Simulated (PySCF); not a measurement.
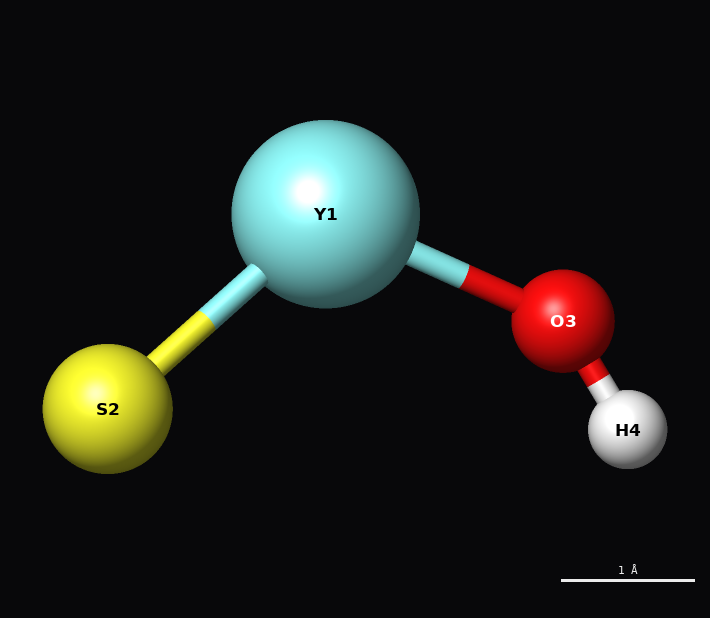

The view is orthographic, and the bar gives the scale. Charge 0, singlet. The computed structure is the end point of a PBE0/def2-TZVP with core potentials optimisation.

Write Cartesian coordinates in Å in the frame of the picture: x to the right, y up, z towards the viewer, origin at the mean of the atomic positions.

```xyz
4
HOSY
Y   -0.61   0.98   0.03
S   -2.26  -0.50   0.70
O    1.19   0.17  -0.35
H    1.68  -0.65  -0.37
```

The search tried a few shapes and spins; others may lie lower.

The run behind this (4 atoms in its input) took 36 s of wall time on 4 threads (processor not recorded).
